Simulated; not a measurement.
Geometry relaxation, with input and output: ThIr$_{3}$B$_{2}$ (part 1 of 2)

- system: ThIr$_{3}$B$_{2}$ (P6/mmm, 6 atoms in the cell)
- method: DFT PBEsol, scalar-relativistic, plane waves, PAW, no spin polarisation

The structure derives from an entry of the Crystallography Open Database. It belongs to a series of runs on one base structure; here: volume 13.682 Å³/atom. Figures and captions count atoms from 1; the log counts them from 0 in places.

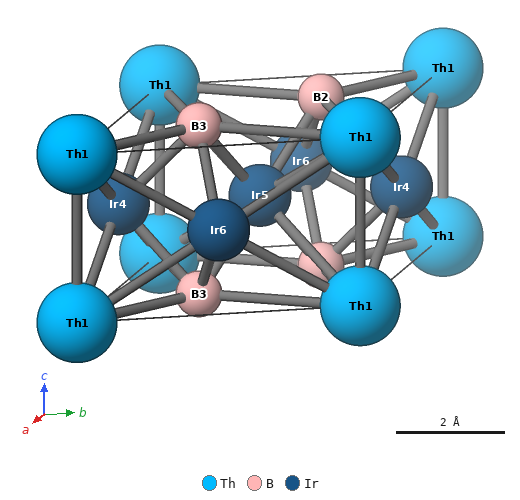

Fig. 1: The input geometry (ball-and-stick view of the cell of the calculation, seen slightly off an axis; atoms are numbered from 1 in the order of the input). An atom can appear more than once, as a periodic image.

**Results in brief**

- outcome: converged
- space group (tolerance 0.01 Å): P6/mmm (191)
- electrons treated: 69
- free energy: −48762.8877 eV
- Fermi energy: 21.233 eV
- gap on the k-point mesh: none (metallic)
- pressure: −0.03 GPa
- final volume: 82.09 Å³
- largest force (length of the vector) at the end: under 0.001 eV/Å
- final cell: a = 5.421 Å, b = 5.421 Å, c = 3.225 Å, α = 90.00°, β = 90.00°, γ = 120.00°
- hardware: 4 threads of Arm Neoverse V1, 24 GiB of memory available, shared host
- wall time: 4.8 s (CPU time 17 s)
- peak memory: 0.46 GiB

**Notes**

Spin–orbit coupling is left out, which matters for Ir and Th.

**Input**
```yaml
crystal:
  lattice:
    - [5.417695391, 1.0e-10, 0.0]
    - [-2.7088476956, 4.6918618385, 0.0]
    - [0.0, 0.0, 3.229626235]
  atoms:
    - { symbol: Th, position: [0.0, 0.0, 0.0] }
    - { symbol: B, position: [0.3333333333, 0.6666666667, 0.0] }
    - { symbol: B, position: [0.6666666667, 0.3333333333, 0.0] }
    - { symbol: Ir, position: [0.5, 0.0, 0.5] }
    - { symbol: Ir, position: [0.5, 0.5, 0.5] }
    - { symbol: Ir, position: [0.0, 0.5, 0.5] }
basis:
  ecutwfc: 420
  ecutrho_ratio: 4
kpoints:
  mp_grid: { grid: [4, 4, 6] }
hamiltonian:
  xc: pbesol
scf:
  occupations: { method: gaussian, width: 0.05 }
output:
  forces: true
  stress: true
  eigenvalues: true
relax:
  f_tol: 0.01
  max_steps: 40
  cell: { stress_tol: 0.1, fix: [volume] }
```

Run as:
```bash
dft run input.yaml --threads 4 --pin off --max-ram 8192MiB --backend cpu --events-out ev --progress --plain --runs-dir out
```

**The program's output**
```
Engine: dft, aarch64-unknown-linux-gnu
Pseudopotentials: kind: paw
Pseudopotential: Th, paw, valence charge 12, recommended cutoff 420 eV (normal), Th.paw
Pseudopotential: B, paw, valence charge 3, recommended cutoff 420 eV (normal), B.paw
Pseudopotential: Ir, paw, valence charge 17, recommended cutoff 420 eV (normal), Ir.paw
Functional definition: PBEsol
  exchange = pbesol_x
  correlation = pbesol_c
Crystal: 6 atoms, lattice volume = 82.094 Å³
Basis set: ecut = 420 eV, 1601 PW (Γ), exchange–correlation on 80×80×48 points (8 copies of the dense FFT grid, shifted against one another)
Bands: 42, of which v1, the nominal top of the filled ones, is band 35 counted from 1 (34 counted from 0)
Symmetry: 24 space group operations
Space group: P6/mmm (ITA 191), of the structure as read, at distance tolerance 4.3e-5 Å
k-points: 16 of 96
Non-local potential: Th, projectors of the file, l = 0: 3, l = 1: 2, l = 2: 2, l = 3: 3
Non-local potential: B, projectors of the file, l = 0: 2, l = 1: 2, l = 2: 1
Non-local potential: Ir, projectors of the file, l = 0: 3, l = 1: 2, l = 2: 2, l = 3: 1
PAW form: soft (Blöchl's): semilocal exchange-correlation on the pseudo side does not see the compensation charge
PAW frozen core: Th, regenerated for the run's functional, and the local potential with it (the file was generated under x = pbe(κ = 0.804, μ = 0.2195149727645171), c = pbe(β = 0.06672455060314922))
PAW frozen core: B, regenerated for the run's functional, and the local potential with it (the file was generated under x = pbe(κ = 0.804, μ = 0.2195149727645171), c = pbe(β = 0.06672455060314922))
PAW frozen core: Ir, regenerated for the run's functional, and the local potential with it (the file was generated under x = pbe(κ = 0.804, μ = 0.2195149727645171), c = pbe(β = 0.06672455060314922))
PAW one-centre angular grid: Th, 590 points (default); XC on 64 Gauss nodes
PAW one-centre angular grid: B, 110 points (default); XC on 64 Gauss nodes
PAW one-centre angular grid: Ir, 590 points (default); XC on 64 Gauss nodes
Initial density: superposition of atomic densities (neutral atoms: chi_scale 0, normalization atom), corrected by the library's trained network
Initial wavefunctions: pseudopotential atomic-orbital guess
Functional: x = pbesol(κ = 0.804, μ = 0.12345679012345678), c = pbesol(β = 0.046)
SCF iter   1: F=—  HF=-48762.891700 eV  |F-HF|=—  |Δ(HF+E_count)|=         —  Δρ=5.76e-3  dr2=2.35e-2  ethr=1.77e-3  ⟨swp⟩=4.8  Hψ=2339  notcnv=0
preconditioner: auto → Resta (q_TF=auto, 2.650 Å⁻¹)  ε∞=11.9  [insulator: Δε(μ)=0.146 eV  Ē_g=8.155 eV  σ=0.050 eV  W_gap=0.63  n_scr=26 (ndim 8)  ℏωp=26.9 eV  f_vac=0.000  D(μ)=0.87/eV (n_scr^D=6)  ε∞_Penn≈11.9]
SCF iter   2: F=—  HF=-48762.888885 eV  |F-HF|=—  |Δ(HF+E_count)|=   2.81e-3  Δρ=3.15e-3  dr2=7.00e-3  ethr=3.40e-5  ⟨swp⟩=1.9  Hψ=870  notcnv=0  defer=1
SCF iter   3: F=—  HF=-48762.887568 eV  |F-HF|=—  |Δ(HF+E_count)|=   1.32e-3  Δρ=3.89e-4  dr2=1.01e-4  ethr=1.01e-5  ⟨swp⟩=2.0  Hψ=1011  notcnv=0  defer=1
SCF iter   4: F=—  HF=-48762.887552 eV  |F-HF|=—  |Δ(HF+E_count)|=   1.57e-5  Δρ=9.85e-5  dr2=1.20e-5  ethr=1.46e-7  ⟨swp⟩=2.0  Hψ=992  notcnv=0  defer=1
SCF iter   5: F=—  HF=-48762.887540 eV  |F-HF|=—  |Δ(HF+E_count)|=   1.15e-5  Δρ=2.47e-5  dr2=4.83e-7  ethr=1.74e-8  ⟨swp⟩=2.0  Hψ=839  notcnv=0  defer=1
SCF iter   6: F=-48762.887540 eV  HF=-48762.887540 eV  |F-HF|=4.50e-9  |Δ(HF+E_count)|=   7.04e-8  Δρ=3.12e-6  dr2=8.39e-9  ethr=1.45e-10  ⟨swp⟩=9.6  Hψ=2728  notcnv=0
SCF 1 converged in 6 iterations: F = -48762.887540 eV  dr2 = 8.39e-9
  greatest PAW one-centre occupation: 1.000 electrons in one spin orbital (limit 2), on the Ir atom at site 5 (counted from 0), in its partial waves of l = 0
relax step   1: F+E_penalty+E_count = -48762.88754033 eV  Δ(F+E_penalty+E_count) = +0.000e0 eV  max|allowed force component| = 2.190e-16 eV/Å  Δτ_max = 0.0000 Å  P = +0.003 GPa  Ω = 82.094 Å³  fix = [volume]  reactions: volume +0.003 GPa  (6 SCF iters, dr2 threshold 1.00e-7 eV, accepted)
Initial density: handed on by an earlier stage of this run
Initial wavefunctions: those handed on with the density
iter 1 solved again at ethr=2.45e-7 eV; its pass at ethr=3.10e-3 eV (dr2=1.69e-4 eV) is discarded
SCF iter   1: F=—  HF=-48762.887678 eV  |F-HF|=—  |Δ(HF+E_count)|=         —  Δρ=3.55e-4  dr2=1.56e-4  ethr=2.45e-7  ⟨swp⟩=3.0  Hψ=3260  notcnv=0
preconditioner: auto → Resta (q_TF=auto, 2.650 Å⁻¹)  ε∞=11.8  [insulator: Δε(μ)=0.161 eV  Ē_g=8.160 eV  σ=0.050 eV  W_gap=0.85  n_scr=26 (ndim 8)  ℏωp=26.9 eV  f_vac=0.000  D(μ)=0.93/eV (n_scr^D=6)  ε∞_Penn≈11.8]
SCF iter   2: F=—  HF=-48762.887649 eV  |F-HF|=—  |Δ(HF+E_count)|=   2.84e-5  Δρ=1.84e-4  dr2=3.95e-5  ethr=2.25e-7  ⟨swp⟩=1.6  Hψ=682  notcnv=0
SCF iter   3: F=—  HF=-48762.887638 eV  |F-HF|=—  |Δ(HF+E_count)|=   1.13e-5  Δρ=3.57e-5  dr2=1.47e-6  ethr=5.72e-8  ⟨swp⟩=2.0  Hψ=940  notcnv=0
iter 4 did not close the SCF: its close was put off for the readings that it lacked (scf_convergence_deferred on its scf_iter line)
SCF iter   4: F=-48762.887637 eV  HF=-48762.887637 eV  |F-HF|=9.42e-9  |Δ(HF+E_count)|=   4.45e-7  Δρ=6.98e-6  dr2=2.90e-8  ethr=2.13e-9  ⟨swp⟩=2.0  Hψ=952  notcnv=0
iter 5 did not close the SCF: its close was put off for the readings that it lacked (scf_convergence_deferred on its scf_iter line)
SCF iter   5: F=-48762.887637 eV  HF=-48762.887637 eV  |F-HF|=1.31e-10  |Δ(HF+E_count)|=   2.54e-9  Δρ=1.03e-6  dr2=6.01e-10  ethr=4.20e-11  ⟨swp⟩=2.2  Hψ=999  notcnv=0
SCF iter   6: F=-48762.887637 eV  HF=-48762.887637 eV  |F-HF|=2.18e-11  |Δ(HF+E_count)|=  4.37e-11  Δρ=1.27e-7  dr2=1.41e-11  ethr=1.00e-12  ⟨swp⟩=1.2  Hψ=1769  notcnv=0
SCF 2 converged in 6 iterations: F = -48762.887637 eV  dr2 = 1.41e-11
relax step   2: F+E_penalty+E_count = -48762.88763741 eV  Δ(F+E_penalty+E_count) = -9.708e-5 eV  max|allowed force component| = 1.295e-16 eV/Å  Δτ_max = 0.0000 Å  P = -0.051 GPa  Ω = 82.094 Å³  energy of the carried Pulay correction = -5.770e-6 eV  fix = [volume]  reactions: volume -0.051 GPa  (6 SCF iters, dr2 threshold 3.24e-7 eV, accepted)
iter 1 solved again at ethr=3.30e-8 eV; its pass at ethr=3.10e-3 eV (dr2=2.27e-5 eV) is discarded
SCF iter   1: F=—  HF=-48762.887740 eV  |F-HF|=—  |Δ(HF+E_count)|=         —  Δρ=1.43e-4  dr2=2.21e-5  ethr=3.30e-8  ⟨swp⟩=3.0  Hψ=3232  notcnv=0
preconditioner: auto → Resta (q_TF=auto, 2.650 Å⁻¹)  ε∞=11.8  [insulator: Δε(μ)=0.177 eV  Ē_g=8.164 eV  σ=0.050 eV  W_gap=0.85  n_scr=26 (ndim 8)  ℏωp=26.9 eV  f_vac=0.000  D(μ)=0.94/eV (n_scr^D=6)  ε∞_Penn≈11.8]
SCF iter   2: F=—  HF=-48762.887734 eV  |F-HF|=—  |Δ(HF+E_count)|=   5.21e-6  Δρ=7.28e-5  dr2=5.39e-6  ethr=3.20e-8  ⟨swp⟩=1.4  Hψ=679  notcnv=0
SCF iter   3: F=—  HF=-48762.887733 eV  |F-HF|=—  |Δ(HF+E_count)|=   1.55e-6  Δρ=1.31e-5  dr2=1.85e-7  ethr=7.81e-9  ⟨swp⟩=2.0  Hψ=929  notcnv=0
iter 4 did not close the SCF: its close was put off for the readings that it lacked (scf_convergence_deferred on its scf_iter line)
SCF iter   4: F=-48762.887733 eV  HF=-48762.887733 eV  |F-HF|=1.22e-9  |Δ(HF+E_count)|=   5.60e-8  Δρ=2.53e-6  dr2=3.84e-9  ethr=2.68e-10  ⟨swp⟩=2.0  Hψ=960  notcnv=0
iter 5 did not close the SCF: its close was put off for the readings that it lacked (scf_convergence_deferred on its scf_iter line)
SCF iter   5: F=-48762.887733 eV  HF=-48762.887733 eV  |F-HF|=0.00e0  |Δ(HF+E_count)|=  4.22e-10  Δρ=3.71e-7  dr2=7.59e-11  ethr=5.57e-12  ⟨swp⟩=2.2  Hψ=1001  notcnv=0
SCF iter   6: F=-48762.887733 eV  HF=-48762.887733 eV  |F-HF|=0.00e0  |Δ(HF+E_count)|=  7.28e-12  Δρ=4.22e-8  dr2=1.52e-12  ethr=1.00e-12  ⟨swp⟩=1.1  Hψ=1418  notcnv=0
SCF 3 converged in 6 iterations: F = -48762.887733 eV  dr2 = 1.52e-12
relax step   3: F+E_penalty+E_count = -48762.88773278 eV  Δ(F+E_penalty+E_count) = -9.537e-5 eV  max|allowed force component| = 1.264e-16 eV/Å  Δτ_max = 0.0000 Å  P = -0.029 GPa  Ω = 82.094 Å³  energy of the carried Pulay correction = -3.329e-6 eV  fix = [volume]  reactions: volume -0.029 GPa  (6 SCF iters, dr2 threshold 1.74e-7 eV, accepted)
Initial wavefunctions: pseudopotential atomic-orbital guess (no wavefunctions were taken with the density)
iter 1 solved again at ethr=5.80e-8 eV; its pass at ethr=3.10e-3 eV (dr2=4.00e-5 eV) is discarded
SCF iter   1: F=—  HF=-48762.887704 eV  |F-HF|=—  |Δ(HF+E_count)|=         —  Δρ=6.37e-5  dr2=7.05e-8  ethr=5.80e-8  ⟨swp⟩=3.9  Hψ=4177  notcnv=0
preconditioner: auto → Resta (q_TF=auto, 2.650 Å⁻¹)  ε∞=11.8  [insulator: Δε(μ)=0.176 eV  Ē_g=8.163 eV  σ=0.050 eV  W_gap=0.85  n_scr=26 (ndim 8)  ℏωp=26.9 eV  f_vac=0.000  D(μ)=0.94/eV (n_scr^D=6)  ε∞_Penn≈11.8]
SCF iter   2: F=—  HF=-48762.887709 eV  |F-HF|=—  |Δ(HF+E_count)|=   4.33e-6  Δρ=3.23e-5  dr2=1.81e-8  ethr=1.02e-10  ⟨swp⟩=2.8  Hψ=1275  notcnv=0
iter 3 did not close the SCF: its close was put off for the readings that it lacked (scf_convergence_deferred on its scf_iter line)
SCF iter   3: F=-48762.887709 eV  HF=-48762.887709 eV  |F-HF|=3.64e-11  |Δ(HF+E_count)|=   2.76e-7  Δρ=3.25e-7  dr2=4.76e-11  ethr=2.62e-11  ⟨swp⟩=1.0  Hψ=672  notcnv=0
iter 4 did not close the SCF: its close was put off for the readings that it lacked (scf_convergence_deferred on its scf_iter line)
SCF iter   4: F=-48762.887709 eV  HF=-48762.887709 eV  |F-HF|=7.28e-12  |Δ(HF+E_count)|=  7.28e-12  Δρ=1.05e-7  dr2=4.99e-12  ethr=1.00e-12  ⟨swp⟩=1.1  Hψ=674  notcnv=0
iter 5 did not close the SCF: its close was put off for the readings that it lacked (scf_convergence_deferred on its scf_iter line)
SCF iter   5: F=-48762.887709 eV  HF=-48762.887709 eV  |F-HF|=2.91e-11  |Δ(HF+E_count)|=  1.46e-11  Δρ=2.82e-8  dr2=7.40e-13  ethr=1.00e-12  ⟨swp⟩=1.0  Hψ=672  notcnv=0
iter 6 did not close the SCF: its close was put off for the readings that it lacked (scf_convergence_deferred on its scf_iter line)
SCF iter   6: F=-48762.887709 eV  HF=-48762.887709 eV  |F-HF|=2.18e-11  |Δ(HF+E_count)|=    0.00e0  Δρ=2.76e-9  dr2=8.66e-15  ethr=1.00e-12  ⟨swp⟩=1.0  Hψ=672  notcnv=0
SCF iter   7: F=-48762.887709 eV  HF=-48762.887709 eV  |F-HF|=7.28e-12  |Δ(HF+E_count)|=  2.18e-11  Δρ=1.30e-9  dr2=2.05e-15  ethr=1.00e-12  ⟨swp⟩=1.9  Hψ=1580  notcnv=0
SCF 4 converged in 7 iterations: F = -48762.887709 eV  dr2 = 2.05e-15
relax step   4: F+E_penalty+E_count = -48762.88770900 eV  Δ(F+E_penalty+E_count) = +2.379e-5 eV  max|allowed force component| = 1.079e-16 eV/Å  Δτ_max = 0.0000 Å  P = -0.029 GPa  Ω = 82.094 Å³  fix = [volume]  reactions: volume -0.029 GPa  stress off target by 1.41e-2 GPa on what of the cell is left free  SCF on the basis re-selected at this cell (its energy is not comparable with the rows above)  (7 SCF iters)
```

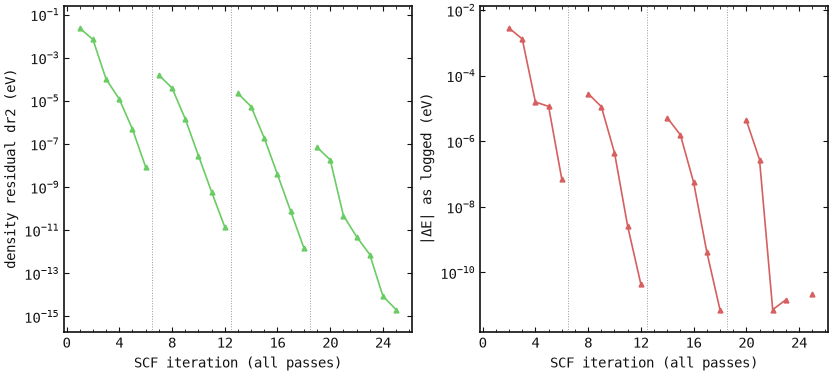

Fig. 2: Convergence of the self-consistent field: density residual dr2 and size of the energy change against the SCF iteration. The dotted lines part the SCF passes of the relaxation: geometry steps, rejected trials and re-solves on a re-selected basis. The passes take 6, 6, 6 and 7 iterations.
